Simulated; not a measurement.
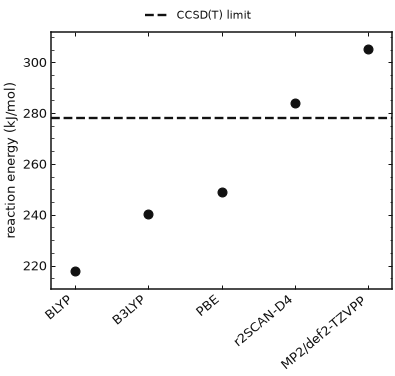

Electronic reaction energy of CH₅FGeO ([CH3][GeH]([OH])[F]) → CH₃F (CF) + GeH₂O ([OH][GeH]) [singlet] (SMILES in brackets) at several levels (functionals in def2-TZVPP unless a basis is named), isolated molecules at PBE0-D4 triple-zeta geometries, minima by their frequencies, no zero-point or thermal terms. The line is frozen-core CCSD(T) at the basis limit (MP2 extrapolated from triple and quadruple zeta, plus CCSD(T) less MP2 in a smaller set). No dispersion term is added to BLYP, B3LYP and PBE. The distance of MP2/def2-TZVPP to the limit includes basis error. The limit lies 6.3 kJ/mol from CCSD(T)/def2-TZVPP, so the line itself is uncertain by a part of that.

> What range do the values span, the line included?

From 217.7 kJ/mol (BLYP) to 305.1 kJ/mol (MP2/def2-TZVPP).

> What do zero-point energy and temperature add?

Zero-point change −3.6 kJ/mol; at 298.15 K and 1 bar the CCSD(T) limit plus thermal terms gives an enthalpy of reaction of 275.9 and a free energy of 233.0 kJ/mol (harmonic PBE0-D4 modes, ideal gas).

Known limits of this run: no scalar relativity up to krypton; outer-core shells are correlated without core-valence functions, which makes the correlated values less sure.
